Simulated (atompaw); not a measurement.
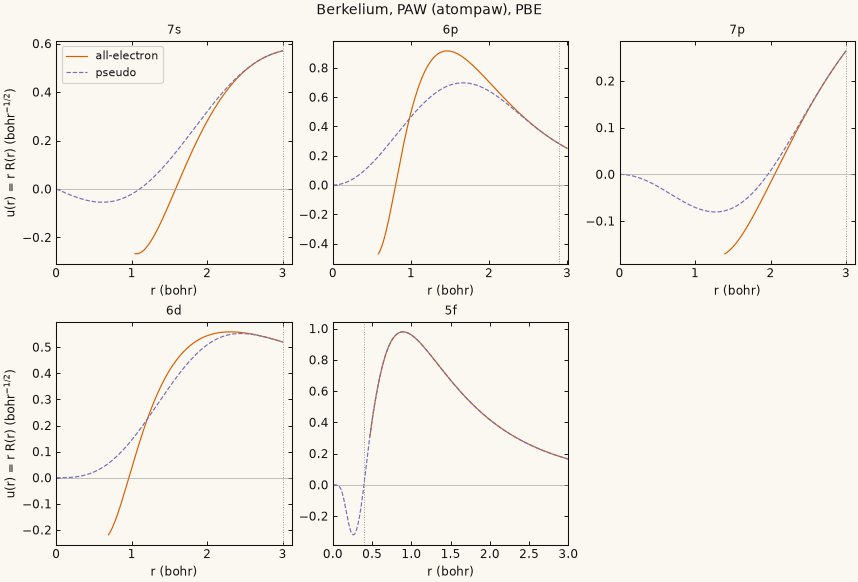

Figure 1. Pseudo-waves (dashed) against the all-electron radial functions (solid). Dotted lines mark the matching radii. The innermost oscillations of some all-electron curves aren't drawn. Pseudo-waves: 7s has a node at about 1.1 bohr; 6p has no node; 7p has a node at about 2.0 bohr; 6d has no node; 5f has a node at about 0.4 bohr. A node in 7p is allowed, since a lower shell of the same l is also in the valence. The node in 7s and 5f is a flaw: the lowest valence state of a channel should be nodeless.

## Pseudopotential generation for Bk

- system: berkelium (Bk, Z = 97), core [Xe] 4f14 5d10 6s2, reference valence 5f8.5 6p6 6d0.5 7s2 7p0, valence charge 17.
- method: PAW (atompaw) potential, PBE, scalar-relativistic, made with atompaw 4.2.0.5

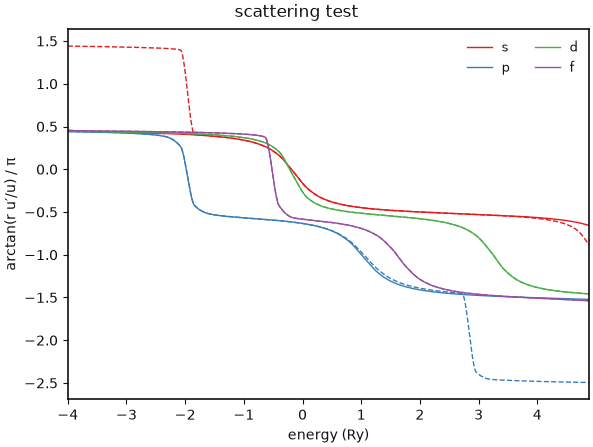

Figure 2. Unwrapped phase arctan(r u′/u) in units of π against energy, all-electron (solid) and pseudo (dashed); the pseudo phase is matched to the all-electron one at the reference energy. Here u = r R(r). A near-vertical step is a level narrower than the spacing of the points behind the curves.

- Ghost states: Going away from the reference energies, the phases part by more than π/2 in: s at about -2.0 Ry (below its reference energy, pseudo phase higher, at the flagged ghost); p at about 2.9 Ry (above its reference energy, pseudo phase lower). Such a step is either a state that only one of the two atoms has or an ordinary level shifted in energy. The separate test gives: ghost state below the valence levels: s at -27.1 eV.
- First channel to depart above its reference energy: the p channel: its phase error passes 0.05 rad 0.9 Ry above its reference energy, against 4.5 Ry for s.

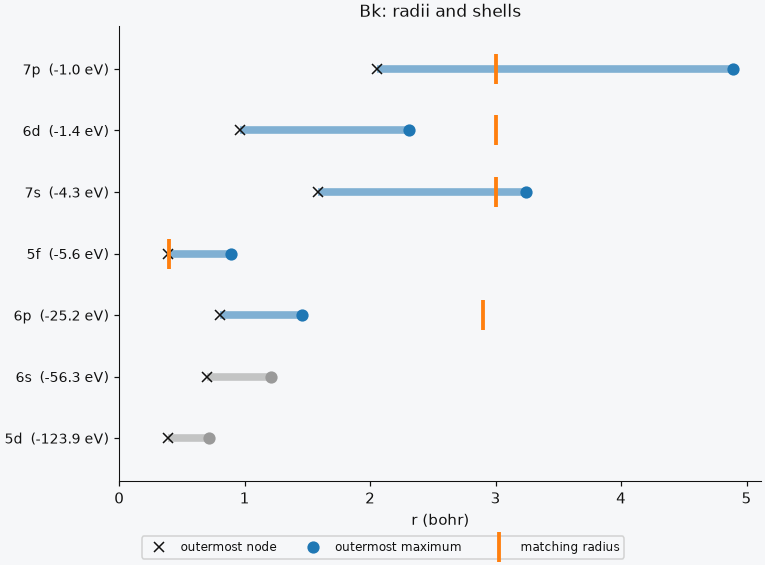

Figure 3. Outer shells of the all-electron reference atom: each bar runs from the outermost node (or the nucleus) to the outermost maximum of u(r); the tick is the radius chosen for the pseudo-wave. Shells without a tick have no pseudo-wave of their own. Levels, nodes and maxima are from ld1.x, scalar-relativistic.

- Radii against the shells: 6p: 2.90 bohr, outside the maximum; 5f: 0.40 bohr, between node and maximum; 7s: 3.00 bohr, between node and maximum; 6d: 3.00 bohr, outside the maximum; 7p: 3.00 bohr, between node and maximum.

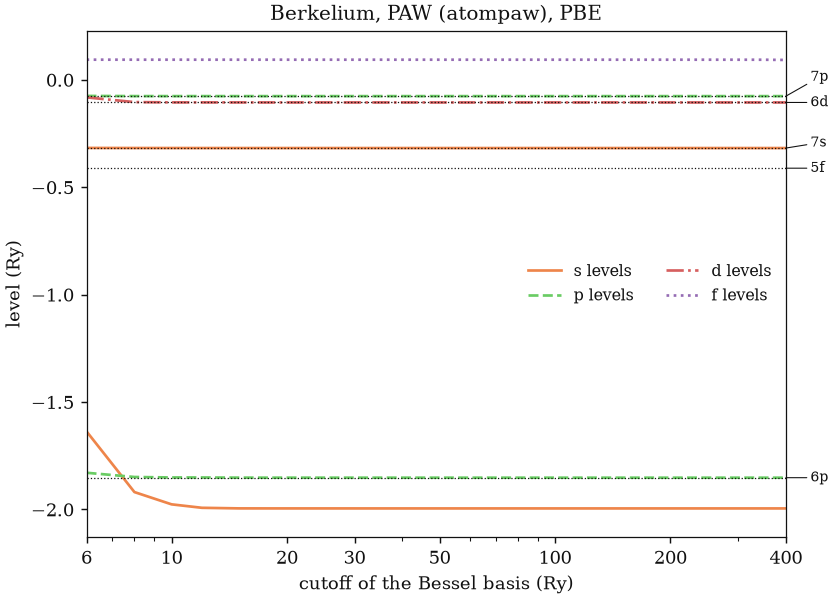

Figure 4. The pseudo-atom Hamiltonian at the reference potential is diagonalised in spherical Bessel functions (20 bohr box) up to the cutoff. Curves: the lowest levels of each channel that holds a bound state. Dotted lines: the all-electron valence levels.

- Ghost states: ghost state below the valence levels: s at -27.1 eV. A ghost is a state of the pseudo-atom that lies below a valence level of its channel, or is bound in a channel without one, and matches no all-electron valence level; bound levels above the valence ones can be real empty states. Not every valence level is met: 5f ends 0.504 Ry too high at the highest cutoff, where a miss can come from the basis as well as from the potential. In Ry: s -2.00.
- All-electron valence levels: 7s: -0.32 Ry; 6p: -1.85 Ry; 7p: -0.08 Ry; 6d: -0.11 Ry; 5f: -0.41 Ry.
- Onset of the ghost: the lowest s curve lies clearly below the lowest valence level of its channel already at the lowest cutoff, 6 Ry, and ends at -2.00 Ry.

Input and output of the run follow.

### Input
```
Bk 97
GGA-PBE scalarrelativistic loggrid 2001 logderivrange -4 5 226
7 7 6 5 0 0
7 1 0
6 2 0.5
5 3 8.5
0 0 0
c
c
c
c
c
c
v
c
c
c
c
v
v
c
c
c
v
c
v
3
3.00 2.75 2.10 2.65
y
0.7
n
n
y
2.85
n
y
-0.1
n
custom polynom vanderbiltortho sinc
bessel
3.00
2.92
2.90
3.00
3.00
3.00
0.40
0.40
```

The lines that ask for output files, and the closing END, are left off the end of the input.

Launched with:
```bash
atompaw < Bk.input > Bk.log
```

### Log
```
 Completed calculations for Bk (AE)

 Exchange-correlation type: GGA, Perdew-Burke-Ernzerhof

 Radial integration grid is logarithmic
 r0 =   7.1773326E-05 h =   6.9620126E-03   n =      2001 rmax =   8.0000000E+01

 Scalar relativistic calculation

 AEatom converged in  37 iterations
   nz     =  97.00
   delta  =       6.308250352497E-15

 All Electron Orbital energies:
  n  l      occupancy      energy
  1  0      2.0000000E+00 -9.7293524E+03
  2  0      2.0000000E+00 -1.8570067E+03
  3  0      2.0000000E+00 -4.7682674E+02
  4  0      2.0000000E+00 -1.2529807E+02
  5  0      2.0000000E+00 -2.8542133E+01
  6  0      2.0000000E+00 -4.1393134E+00
  7  0      2.0000000E+00 -3.1743858E-01
  2  1      6.0000000E+00 -1.5097686E+03
  3  1      6.0000000E+00 -3.8173931E+02
  4  1      6.0000000E+00 -9.4342176E+01
  5  1      6.0000000E+00 -1.8737428E+01
  6  1      6.0000000E+00 -1.8520484E+00
  7  1      0.0000000E+00 -7.5810290E-02
  3  2      1.0000000E+01 -3.0650534E+02
  4  2      1.0000000E+01 -6.5710944E+01
  5  2      1.0000000E+01 -9.1050315E+00
  6  2      5.0000000E-01 -1.0517980E-01
  4  3      1.4000000E+01 -3.6209591E+01
  5  3      8.5000000E+00 -4.1118781E-01

 Total energy
   Total                    :   -64154.77002649662609

 ---
 Completed calculations for Bk (SC)

 Exchange-correlation type: GGA, Perdew-Burke-Ernzerhof

 Radial integration grid is logarithmic
 r0 =   7.1773326E-05 h =   6.9620126E-03   n =      2001 rmax =   8.0000000E+01

 Scalar relativistic calculation

 SCatom converged in   5 iterations
   nz     =  97.00
   delta  =       1.315571788583E-15

 Valence Electron Orbital energies:
  n  l      occupancy      energy
   7  0      2.0000000E+00 -3.1743858E-01
   6  1      6.0000000E+00 -1.8520484E+00
   7  1      0.0000000E+00 -7.5810289E-02
   6  2      5.0000000E-01 -1.0517980E-01
   5  3      8.5000000E+00 -4.1118781E-01

 Total energy
   Total                    :   -64154.77002645551693
   Valence                  :    -1178.71814142449989

 PAW parameters:
       lmax =            3
         rc =    3.0128780282955314
        irc =         1530
   rc_shape =    2.7521635756717497
    rc_vloc =    2.1123962791524882
    rc_core =    2.6580064059947373
   Vloc: truncated form - Vps(r)=A.sin(qr)/r for r<rc
   Projector type: polynomial pseudization + Vanderbilt ortho.
   Sinc^2 compensation charge shape zeroed at   2.7522E+00

 Number of basis functions     8
 No.   n  nodes  l      Energy         Cp coeff         Occ
  1    7    6    0   -0.3174386E+00  0.2110327E+03  0.2000000E+01
  2  999    7    0    0.7000000E+00  0.1441255E+02  0.0000000E+00
  3    6    4    1   -0.1852048E+01 -0.4062658E+01  0.6000000E+01
  4    7    5    1   -0.7581029E-01  0.6954373E+03  0.0000000E+00
  5    6    3    2   -0.1051798E+00  0.1975300E+01  0.5000000E+00
  6  999    4    2    0.2850000E+01 -0.6810708E+00  0.0000000E+00
  7    5    1    3   -0.4111878E+00 -0.6886949E+02  0.8500000E+01
  8  999    2    3   -0.1000000E+00 -0.3231173E+02  0.0000000E+00

 Eigenvalues of overlap operator (in the basis of projectors):
    1        5.86442609E-01
    2        7.76142020E-01
    3        2.38468350E+00
    4        3.41454703E+00
    5        1.29404978E+01
    6        2.50160502E+02
    7        3.68793900E+02
    8        1.97256864E+03

 Orbital leakage outside PAW augmentation regions
   orb  is_core?  %out_of_sphere
   1 0    T           0.00
   2 0    T           0.00
   3 0    T          -0.00
   4 0    T          -0.00
   5 0    T           0.00
   6 0    T           0.18
   7 0    F          72.01
   2 1    T           0.00
   3 1    T          -0.00
   4 1    T          -0.00
   5 1    T           0.00
   6 1    F           2.53
   7 1    F          95.24
   3 2    T          -0.00
   4 2    T           0.00
   5 2    T           0.00
   6 2    F          51.95
   4 3    T           0.00
   5 3    F           1.60

 Summary of PAW energies
   Total valence energy     :  -1178.71858484851532
   Smooth energy            :    156.14074217327521
   One center               :  -1334.85932702179048
   Smooth kinetic           :    175.64990786443394
   Vloc energy              :     -5.96528620980309
   Smooth exch-corr         :    -16.04004507588989
   One-center xc            :  -1024.07254248199160
```

### Key numbers

- outcome: generated, with a ghost state; the Bessel test doesn't meet the 5f level
- ghost test: ghost state below the valence levels: s at -27.1 eV (spherical-Bessel basis up to 400 Ry, 20 bohr box)
- lowest eigenvalue of the overlap operator S in a Bessel basis (separate test): 0.63 (s channel)
- overlap eigenvalues printed by atompaw (projector basis): 0.586, 0.776, 2.38, 3.41, 12.9, 250, 369, 1.97e+03
- share of each valence orbital outside the PAW sphere: 7s 72 %, 6p 3 %, 7p 95 %, 6d 52 %, 5f 2 %
- range over which the phases arctan(r u′/u) at the test radius agree within 0.05 rad (a looser test near the poles than one of phase shifts): s: between about -1.9 and 4.2 Ry; p: up to about 0.8 Ry; d: over the whole range computed; f: over the whole range computed
- valence energy, all-electron and PAW: −1178.7181 and −1178.7186 Ry
- hardware: 1 CPU thread, shared host
- wall time: 19 s

### Notes

The potential has a bound ghost state, so it can't be used as it stands. The scattering phases part by more than π/2 and stay apart in p from about 2.9 Ry: a level there is either far displaced or one that only the pseudo-atom has. In the spherical-Bessel test 5f stands at 0.093 Ry at the top cutoff of 400 Ry against −0.411 Ry all-electron. Either such a state needs more than 400 Ry, or the test doesn't rebuild this potential faithfully. No cutoff can be given, and the f channel can't be judged for ghost states.
